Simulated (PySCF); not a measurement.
CF$_{2}$ (charge +1): geometry relaxation

The run: geometry relaxation of CF$_{2}$, charge +1, multiplicity 2. Method and program: PBE0/def2-TZVP, UKS, dispersion D4 (PySCF 2.14.0).

The atoms were displaced at random from an optimised geometry. Figures and captions count atoms from 1; the log counts them from 0 in places.

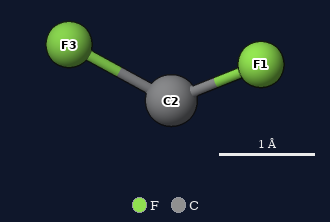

*The structure as given in the input (ball-and-stick view, seen at a tilt; atoms are numbered from 1 in the order of the input).*

Bond lengths as drawn: C–F 1.12 to 1.23 Å.

**Input file (input.py)**
```python
from pyscf import gto, dft
from pyscf.geomopt.geometric_solver import kernel as optimise

mol = gto.M(
    atom='mol.xyz',
    charge=1,
    spin=1,
    max_memory=1860,
    basis='def2-tzvp',
    verbose=3,
)

mf = dft.UKS(mol)
mf.xc = 'pbe0'
mf = mf.density_fit(auxbasis='def2-universal-jkfit')
mf.max_cycle = 100
mf.conv_tol = 1e-09
mf.disp = 'd4'
mf.grids.level = 4
converged, mol_eq = optimise(mf, maxsteps=100)
print('converged:', converged)
print(mol_eq.tostring())

mf.reset(mol_eq)
mol = mol_eq
mf.kernel()
etot = mf.e_tot
print('Final energy', etot)
```

**File mol.xyz**
```
3
CF2
F      0.345697     0.947339     0.275139
C      0.290109    -0.162593     0.135079
F     -0.624884    -0.727974    -0.460396
```

Launch command:
```bash
OMP_NUM_THREADS=1 python input.py
```

**Log**
```
#|     Arguments passed to driver run_optimizer():      |#
customengine              <pyscf.geomopt.geometric_solver.PySCFEngine object>
maxiter                   100
----------------------------------------------------------
Custom engine selected.
Bonds will be generated from interatomic distances less than 1.20 times sum of covalent radii
9 internal coordinates being used (instead of 9 Cartesians)
Internal coordinate system (atoms numbered from 1):
Distance 1-2
Distance 2-3
Angle 1-2-3
Translation-X 1-3
Translation-Y 1-3
Translation-Z 1-3
Rotation-A 1-3
Rotation-B 1-3
Rotation-C 1-3
<class 'geometric.internal.Distance'> : 2
<class 'geometric.internal.Angle'> : 1
<class 'geometric.internal.TranslationX'> : 1
<class 'geometric.internal.TranslationY'> : 1
<class 'geometric.internal.TranslationZ'> : 1
<class 'geometric.internal.RotationA'> : 1
<class 'geometric.internal.RotationB'> : 1
<class 'geometric.internal.RotationC'> : 1
> ===== Optimization Info: ====
> Job type: Energy minimization
> Maximum number of optimization cycles: 100
> Initial / maximum trust radius (Angstrom): 0.100 / 0.300
> Convergence Criteria:
> Will converge when all 5 criteria are reached:
>  |Delta-E| < 1.00e-06
>  RMS-Grad  < 3.00e-04
>  Max-Grad  < 4.50e-04
>  RMS-Disp  < 1.20e-03
>  Max-Disp  < 1.80e-03
> === End Optimization Info ===

Geometry optimization cycle 1
Cartesian coordinates (Angstrom)
 Atom        New coordinates             dX        dY        dZ
   F   0.345697   0.947339   0.275139    0.000000  0.000000  0.000000
   C   0.290109  -0.162593   0.135079    0.000000  0.000000  0.000000
   F  -0.624884  -0.727974  -0.460396    0.000000  0.000000  0.000000

WARN: Mole.unit (angstrom) is changed to Bohr

WARN: HOMO -0.221988677182509 >= LUMO -0.221988677182512

converged SCF energy = -237.149372780858  <S^2> = 0.75287853  2S+1 = 2.0028765
--------------- DFUKS_Scanner gradients ---------------
         x                y                z
0 F    -0.0145289924    -0.1720566123    -0.0252068620
1 C     0.0177655531     0.1668816393     0.0266195622
2 F    -0.0032380445     0.0051820633    -0.0014119256
----------------------------------------------
cycle 1: E = -237.149372781  dE = -237.149  norm(grad) = 0.243645
Step    0 : Gradient = 1.407e-01/1.745e-01 (rms/max) Energy = -237.1493727809
Hessian Eigenvalues: 5.00000e-02 5.00000e-02 5.00000e-02 ... 2.50000e-01 9.13310e-01 1.57898e+00

Geometry optimization cycle 2
Cartesian coordinates (Angstrom)
 Atom        New coordinates             dX        dY        dZ
   F   0.369946   0.989033   0.293524    0.024249  0.041694  0.018385
   C   0.272570  -0.173144   0.123684   -0.017539 -0.010551 -0.011395
   F  -0.631547  -0.759342  -0.467411   -0.006663 -0.031368 -0.007015
converged SCF energy = -237.161296924908  <S^2> = 0.75311275  2S+1 = 2.0031103
--------------- DFUKS_Scanner gradients ---------------
         x                y                z
0 F     0.0004280387    -0.0489388260    -0.0044717976
1 C     0.0082614026     0.0603979053     0.0107187522
2 F    -0.0087030030    -0.0114553398    -0.0062423219
----------------------------------------------
cycle 2: E = -237.161296925  dE = -0.0119241  norm(grad) = 0.080574
Step    1 : Displace = 3.782e-02/5.170e-02 (rms/max) Trust = 1.000e-01 (=) Grad = 4.652e-02/6.190e-02 (rms/max) E (change) = -237.1612969249 (-1.192e-02) Quality = 1.187
Hessian Eigenvalues: 5.00000e-02 5.00000e-02 5.00000e-02 ... 2.74241e-01 8.62330e-01 1.16507e+00

Geometry optimization cycle 3
Cartesian coordinates (Angstrom)
 Atom        New coordinates             dX        dY        dZ
   F   0.358062   0.996411   0.287160   -0.011883  0.007379 -0.006365
   C   0.282934  -0.196430   0.127405    0.010364 -0.023286  0.003721
   F  -0.629459  -0.743613  -0.464962    0.002087  0.015729  0.002448
converged SCF energy = -237.163159362772  <S^2> = 0.75322845  2S+1 = 2.0032259
--------------- DFUKS_Scanner gradients ---------------
         x                y                z
0 F    -0.0028158407    -0.0103478705    -0.0026649558
1 C     0.0062929538     0.0096001874     0.0046493074
2 F    -0.0034743451     0.0007529646    -0.0019839023
----------------------------------------------
cycle 3: E = -237.163159363  dE = -0.00186244  norm(grad) = 0.0170899
Step    2 : Displace = 1.963e-02/2.578e-02 (rms/max) Trust = 1.414e-01 (+) Grad = 9.867e-03/1.238e-02 (rms/max) E (change) = -237.1631593628 (-1.862e-03) Quality = 1.072
Hessian Eigenvalues: 4.99999e-02 5.00000e-02 5.00000e-02 ... 3.35167e-01 6.92467e-01 1.08066e+00

Geometry optimization cycle 4
Cartesian coordinates (Angstrom)
 Atom        New coordinates             dX        dY        dZ
   F   0.362880   1.001775   0.290490    0.004818  0.005363  0.003330
   C   0.277452  -0.196568   0.124144   -0.005483 -0.000138 -0.003261
   F  -0.628808  -0.749045  -0.465076    0.000652 -0.005432 -0.000113
converged SCF energy = -237.163293681346  <S^2> = 0.75323562  2S+1 = 2.003233
--------------- DFUKS_Scanner gradients ---------------
         x                y                z
0 F    -0.0000450191    -0.0009751226    -0.0001192984
1 C     0.0002758547     0.0011464308     0.0002741744
2 F    -0.0002320746    -0.0001662660    -0.0001536703
----------------------------------------------
cycle 4: E = -237.163293681  dE = -0.000134319  norm(grad) = 0.00159305
Step    3 : Displace = 6.676e-03/7.984e-03 (rms/max) Trust = 2.000e-01 (+) Grad = 9.197e-04/1.211e-03 (rms/max) E (change) = -237.1632936813 (-1.343e-04) Quality = 1.049
Hessian Eigenvalues: 4.99988e-02 5.00000e-02 5.00000e-02 ... 3.45879e-01 6.38969e-01 1.07128e+00

Geometry optimization cycle 5
Cartesian coordinates (Angstrom)
 Atom        New coordinates             dX        dY        dZ
   F   0.362819   1.002111   0.290436   -0.000061  0.000336 -0.000054
   C   0.277417  -0.196983   0.124066   -0.000035 -0.000415 -0.000078
   F  -0.628666  -0.749141  -0.464987    0.000141 -0.000097  0.000089
converged SCF energy = -237.163294518662  <S^2> = 0.75323767  2S+1 = 2.0032351
--------------- DFUKS_Scanner gradients ---------------
         x                y                z
0 F     0.0000026377    -0.0000570199    -0.0000023852
1 C    -0.0000296375     0.0000475795    -0.0000126531
2 F     0.0000258342     0.0000144735     0.0000162296
----------------------------------------------
cycle 5: E = -237.163294519  dE = -8.37316e-07  norm(grad) = 8.77866e-05
```

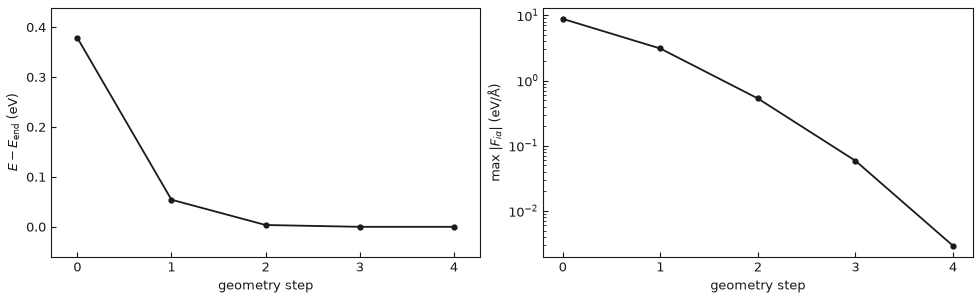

*Progress of the relaxation, step by step (steps are counted from 0).*

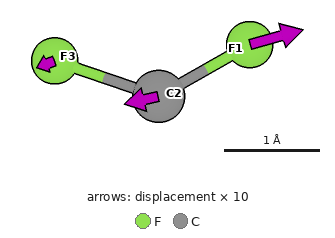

*The starting structure with the displacements as pink arrows, magnified 10 times (ball-and-stick view, seen at a tilt). The two geometries are laid on each other by the best rigid fit.*

Over 4 geometry steps the energy falls by 0.379 eV. Largest force component: 8.8 eV/Å at the start, 0.0029 eV/Å at the end. The largest move after the best rigid fit is that of F1, 0.060 Å. Largest moves by element: F 0.060 Å, C 0.038 Å. Among the contacts that change: F1–C2 1.120 → 1.214 Å, C2–F3 1.229 → 1.214 Å. (Atoms are counted from 1 in the order of the input.)

```
Step    4 : Displace = 3.104e-04/4.061e-04 (rms/max) Trust = 2.828e-01 (+) Grad = 5.068e-05/5.747e-05 (rms/max) E (change) = -237.1632945187 (-8.373e-07) Quality = 1.036
Hessian Eigenvalues: 4.99988e-02 5.00000e-02 5.00000e-02 ... 3.45879e-01 6.38969e-01 1.07128e+00
Converged! =D

converged: True
F           0.36281893        1.00211083        0.29043615
C           0.27741678       -0.19698261        0.12406633
F          -0.62866635       -0.74914147       -0.46498698

WARN: HOMO -0.225491044760716 >= LUMO -0.225491044760716

converged SCF energy = -237.163294518683  <S^2> = 0.75323754  2S+1 = 2.0032349
Final energy -237.1632945186834
```

**Trajectory as extended XYZ (Å, eV, eV/Å), 5 frames, from step=0 to step=4**
```
3
Properties=species:S:1:pos:R:3:forces:R:3 step=0 energy=-6453.16318
F     0.3457    0.9473    0.2751    0.7471   8.8475   1.2962
C     0.2901   -0.1626    0.1351   -0.9135  -8.5814  -1.3688
F    -0.6249   -0.7280   -0.4604    0.1665  -0.2665   0.0726
3
Properties=species:S:1:pos:R:3:forces:R:3 step=1 energy=-6453.48765
F     0.3699    0.9890    0.2935   -0.0220   2.5165   0.2299
C     0.2726   -0.1731    0.1237   -0.4248  -3.1058  -0.5512
F    -0.6315   -0.7593   -0.4674    0.4475   0.5891   0.3210
3
Properties=species:S:1:pos:R:3:forces:R:3 step=2 energy=-6453.53833
F     0.3581    0.9964    0.2872    0.1448   0.5321   0.1370
C     0.2829   -0.1964    0.1274   -0.3236  -0.4937  -0.2391
F    -0.6295   -0.7436   -0.4650    0.1787  -0.0387   0.1020
3
Properties=species:S:1:pos:R:3:forces:R:3 step=3 energy=-6453.54199
F     0.3629    1.0018    0.2905    0.0023   0.0501   0.0061
C     0.2775   -0.1966    0.1241   -0.0142  -0.0590  -0.0141
F    -0.6288   -0.7490   -0.4651    0.0119   0.0086   0.0079
3
Properties=species:S:1:pos:R:3:forces:R:3 step=4 energy=-6453.54201
F     0.3628    1.0021    0.2904   -0.0001   0.0029   0.0001
C     0.2774   -0.1970    0.1241    0.0015  -0.0024   0.0007
F    -0.6287   -0.7491   -0.4650   -0.0013  -0.0007  -0.0008
```

**Key numbers**

```tsv
quantity	value
outcome	converged
total energy	−237.163295 hartree
dispersion energy	−0.000467 hartree
basis functions	93
⟨S²⟩	0.753
hardware	1 thread of Arm Neoverse V1, 24 GiB of memory available, shared host
wall time	97 s
peak memory	0.88 GiB
```

**Remarks**

Further notes kept with the run: dipole of an ion depends on the origin.
